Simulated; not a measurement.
# Si, Si64Ni defect cell, CuSi64 defect cell: relaxing cell and atoms, single point and relaxing the atoms, part 2 of 4

The task, for Si, Si64Ni defect cell, CuSi64 defect cell: 6 runs in a chain (relaxing cell and atoms, single point and relaxing the atoms).

DFT PBE, scalar-relativistic, plane waves, PAW.

## Step 3: Single point

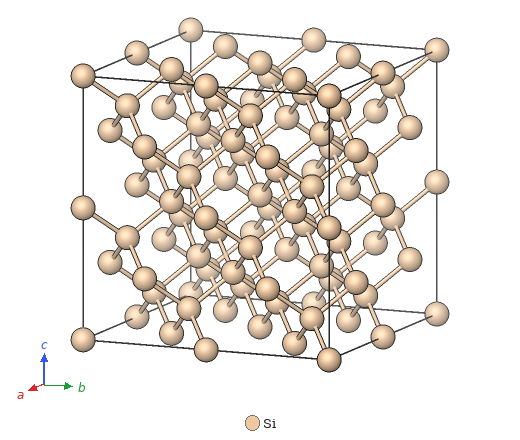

The structure of this step (silicon light orange).

It takes the final geometry of step 2: a supercell is built.

input.yaml reads:

```yaml
crystal:
  lattice:
    - [10.9403657457, 0.0, 0.0]
    - [0.0, 10.9403657457, 0.0]
    - [0.0, 0.0, 10.9403657457]
  atoms:
    - { symbol: Si, position: [0.5, 0.0, 0.0] }
    - { symbol: Si, position: [0.75, 0.25, 0.0] }
    - { symbol: Si, position: [0.75, 0.0, 0.25] }
    - { symbol: Si, position: [0.0, 0.0, 0.0] }
    - { symbol: Si, position: [0.25, 0.25, 0.0] }
    - { symbol: Si, position: [0.5, 0.5, 0.0] }
    - { symbol: Si, position: [0.75, 0.75, 0.0] }
    - { symbol: Si, position: [0.25, 0.0, 0.25] }
    - { symbol: Si, position: [0.5, 0.25, 0.25] }
    - { symbol: Si, position: [0.75, 0.5, 0.25] }
    - { symbol: Si, position: [0.5, 0.0, 0.5] }
    - { symbol: Si, position: [0.75, 0.25, 0.5] }
    - { symbol: Si, position: [0.75, 0.0, 0.75] }
    - { symbol: Si, position: [0.0, 0.5, 0.0] }
    - { symbol: Si, position: [0.25, 0.75, 0.0] }
    - { symbol: Si, position: [0.0, 0.25, 0.25] }
    - { symbol: Si, position: [0.25, 0.5, 0.25] }
    - { symbol: Si, position: [0.5, 0.75, 0.25] }
    - { symbol: Si, position: [0.0, 0.0, 0.5] }
    - { symbol: Si, position: [0.25, 0.25, 0.5] }
    - { symbol: Si, position: [0.5, 0.5, 0.5] }
    - { symbol: Si, position: [0.75, 0.75, 0.5] }
    - { symbol: Si, position: [0.25, 0.0, 0.75] }
    - { symbol: Si, position: [0.5, 0.25, 0.75] }
    - { symbol: Si, position: [0.75, 0.5, 0.75] }
    - { symbol: Si, position: [0.0, 0.75, 0.25] }
    - { symbol: Si, position: [0.0, 0.5, 0.5] }
    - { symbol: Si, position: [0.25, 0.75, 0.5] }
    - { symbol: Si, position: [0.0, 0.25, 0.75] }
    - { symbol: Si, position: [0.25, 0.5, 0.75] }
    - { symbol: Si, position: [0.5, 0.75, 0.75] }
    - { symbol: Si, position: [0.0, 0.75, 0.75] }
    - { symbol: Si, position: [0.625, 0.125, 0.125] }
    - { symbol: Si, position: [0.875, 0.375, 0.125] }
    - { symbol: Si, position: [0.875, 0.125, 0.375] }
    - { symbol: Si, position: [0.125, 0.125, 0.125] }
    - { symbol: Si, position: [0.375, 0.375, 0.125] }
    - { symbol: Si, position: [0.625, 0.625, 0.125] }
    - { symbol: Si, position: [0.875, 0.875, 0.125] }
    - { symbol: Si, position: [0.375, 0.125, 0.375] }
    - { symbol: Si, position: [0.625, 0.375, 0.375] }
    - { symbol: Si, position: [0.875, 0.625, 0.375] }
    - { symbol: Si, position: [0.625, 0.125, 0.625] }
    - { symbol: Si, position: [0.875, 0.375, 0.625] }
    - { symbol: Si, position: [0.875, 0.125, 0.875] }
    - { symbol: Si, position: [0.125, 0.625, 0.125] }
    - { symbol: Si, position: [0.375, 0.875, 0.125] }
    - { symbol: Si, position: [0.125, 0.375, 0.375] }
    - { symbol: Si, position: [0.375, 0.625, 0.375] }
    - { symbol: Si, position: [0.625, 0.875, 0.375] }
    - { symbol: Si, position: [0.125, 0.125, 0.625] }
    - { symbol: Si, position: [0.375, 0.375, 0.625] }
    - { symbol: Si, position: [0.625, 0.625, 0.625] }
    - { symbol: Si, position: [0.875, 0.875, 0.625] }
    - { symbol: Si, position: [0.375, 0.125, 0.875] }
    - { symbol: Si, position: [0.625, 0.375, 0.875] }
    - { symbol: Si, position: [0.875, 0.625, 0.875] }
    - { symbol: Si, position: [0.125, 0.875, 0.375] }
    - { symbol: Si, position: [0.125, 0.625, 0.625] }
    - { symbol: Si, position: [0.375, 0.875, 0.625] }
    - { symbol: Si, position: [0.125, 0.375, 0.875] }
    - { symbol: Si, position: [0.375, 0.625, 0.875] }
    - { symbol: Si, position: [0.625, 0.875, 0.875] }
    - { symbol: Si, position: [0.125, 0.875, 0.875] }
scf:
  occupations: { method: gaussian, width: 0.02 }
output:
  forces: true
  stress: true
  eigenvalues: true
hamiltonian:
  xc: pbe
kpoints:
  mp_grid: { grid: [2, 2, 2], shift: [0.5, 0.5, 0.5] }
```

Command:

```
> dft run input.yaml --threads 4 --pin off --max-ram 14336MiB --backend cpu --events-out ev --progress --plain --runs-dir out
```

The log of the run (excerpt; [...] marks lines left out):

```text
[...]
SCF converged after 6 iterations
Free energy (F): -40691.765340 eV
[...]
E sigma→0 (E₀):  -40691.765340 eV
Fermi energy:    6.327490 eV
[...]
--- Forces (eV/Å), atoms counted from 1 ---
  atom   1  Si     0.00000000    -0.00000000     0.00000000
  atom   2  Si    -0.00000000     0.00000000    -0.00000000
  atom   3  Si    -0.00000000     0.00000000    -0.00000000
  atom   4  Si    -0.00000000     0.00000000     0.00000000
  atom   5  Si     0.00000000     0.00000000    -0.00000000
  atom   6  Si     0.00000000     0.00000000    -0.00000000
  atom   7  Si    -0.00000000    -0.00000000     0.00000000
  atom   8  Si     0.00000000    -0.00000000    -0.00000000
[...]
--- Stress (GPa, compression-positive) ---
       -0.004143      -0.000000       0.000000
       -0.000000      -0.004143      -0.000000
       -0.000000       0.000000      -0.004143
  P = ⅓ Tr σ = -0.0041 GPa (-0.041 kbar)
--- Band table (eV) ---
[...]
```

Wall time 7.2 s (4 threads of Intel Xeon at 2.70GHz, shared host); peak memory 1.8 GiB.

## Step 4: Relaxing the atoms: Si64Ni defect cell

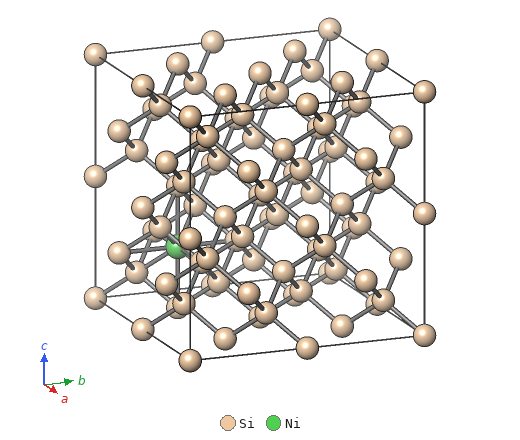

The structure of this step (silicon light orange, nickel green).

It takes the final geometry of step 3: Ni added.

Changes to input.yaml since step 3:

```diff
@@ -70,2 +70,3 @@
     - { symbol: Si, position: [0.125, 0.875, 0.875] }
+    - { symbol: Ni, position: [0.25, 0.25, 0.25] }
 scf:
@@ -74,3 +75,3 @@
   forces: true
-  stress: true
+  stress: false
   eigenvalues: true
@@ -80 +81,5 @@
   mp_grid: { grid: [2, 2, 2], shift: [0.5, 0.5, 0.5] }
+relax:
+  f_tol: 0.02
+  adjacent_minimum: "off"
+  escape_saddle: false
```

Command:

```
> dft run input.yaml --threads 4 --pin off --max-ram 14336MiB --backend cpu --events-out ev --progress --plain --runs-dir out
```

The log of the run (excerpt; [...] marks lines left out):

```text
Warning: RAYON_NUM_THREADS=4 ignored (pool sized by the plan → 4); use --threads N
[...]
Pseudopotentials: kind: paw
Pseudopotential: Si, paw, valence charge 4, recommended cutoff 420 eV (normal), Si.paw
Pseudopotential: Ni, paw, valence charge 18, recommended cutoff 420 eV (normal), Ni.paw
Functional definition: PBE
[...]
Crystal: 65 atoms, lattice volume = 1309.470 Å³
[...]
    - { symbol: Si, position: [0.37460838965988, 0.8746934938415467, 0.6253065061584533] }
    - { symbol: Si, position: [0.12501813811695314, 0.3749818618830469, 0.8756368814815352] }
    - { symbol: Si, position: [0.37460838965988, 0.6253065061584533, 0.8746934938415467] }
    - { symbol: Si, position: [0.6250101254418449, 0.874989874558155, 0.874989874558155] }
    - { symbol: Si, position: [0.12539161034011995, 0.8746934938415467, 0.8746934938415467] }
    - { symbol: Ni, position: [0.25, 0.25, 0.25] }
```

Wall time 57 s (4 threads of Intel Xeon at 2.70GHz, shared host); peak memory 1.7 GiB.

Step by step:

| step | energy from step 1 (eV/cell) | largest force component (eV/Å) |
| --- | --- | --- |
| 1 | 0.0000 | 0.2753 |
| 2 | -0.0355 | 0.1051 |
| 3 | -0.0412 | 0.0060 |
| 4 | -0.0412 | 0.0061 |

Step 1 is the start.

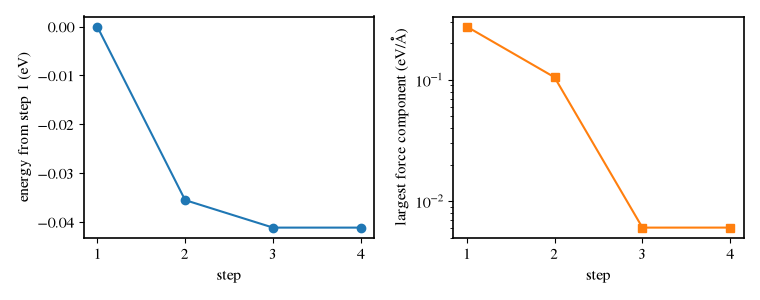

Energy and largest force along the relaxation.

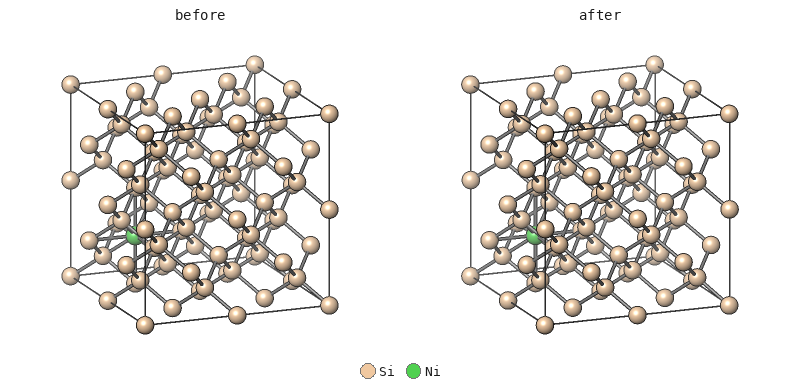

Before and after, at one scale. The change is too small to see at this scale.

## Step 5: Relaxing the atoms

It takes the final geometry of step 3: Ni added.

Changes to input.yaml since step 4:

```diff
@@ -70,3 +70,3 @@
     - { symbol: Si, position: [0.125, 0.875, 0.875] }
-    - { symbol: Ni, position: [0.25, 0.25, 0.25] }
+    - { symbol: Ni, position: [0.3125, 0.3125, 0.3125] }
 scf:
```

Command:

```
> dft run input.yaml --threads 4 --pin off --max-ram 14336MiB --backend cpu --events-out ev --progress --plain --runs-dir out
```

The log of the run (excerpt; [...] marks lines left out):

```text
Warning: RAYON_NUM_THREADS=4 ignored (pool sized by the plan → 4); use --threads N
[...]
Pseudopotentials: kind: paw
Pseudopotential: Si, paw, valence charge 4, recommended cutoff 420 eV (normal), Si.paw
Pseudopotential: Ni, paw, valence charge 18, recommended cutoff 420 eV (normal), Ni.paw
Functional definition: PBE
[...]
Crystal: 65 atoms, lattice volume = 1309.470 Å³
[...]
    - { symbol: Si, position: [0.3757066557392864, 0.8758138145605322, 0.6252967089009599] }
    - { symbol: Si, position: [0.12461931019529682, 0.37420850947759776, 0.8736800655280758] }
    - { symbol: Si, position: [0.3757066557392864, 0.6252967089009599, 0.8758138145605322] }
    - { symbol: Si, position: [0.6249864942979727, 0.8743582477905375, 0.8743582477905375] }
    - { symbol: Si, position: [0.12492387669066878, 0.875638877199473, 0.875638877199473] }
    - { symbol: Ni, position: [0.3125, 0.3125, 0.3125] }
```

Wall time 79 s (4 threads of Intel Xeon at 2.70GHz, shared host); peak memory 3.2 GiB.

The steps of the relaxation:

| step | E - E(step 1) (eV/cell) | largest force component (eV/Å) |
| --- | --- | --- |
| 1 | 0.0000 | 1.0383 |
| 2 | -0.1651 | 0.4199 |
| 3 | -0.1988 | 0.0344 |
| 4 | -0.1945 | 0.0650 |
| 5 | -0.1997 | 0.0007 |

Step 1 is the start. Step 4 was tried and not accepted.

(Continued in part 3 of 4.)
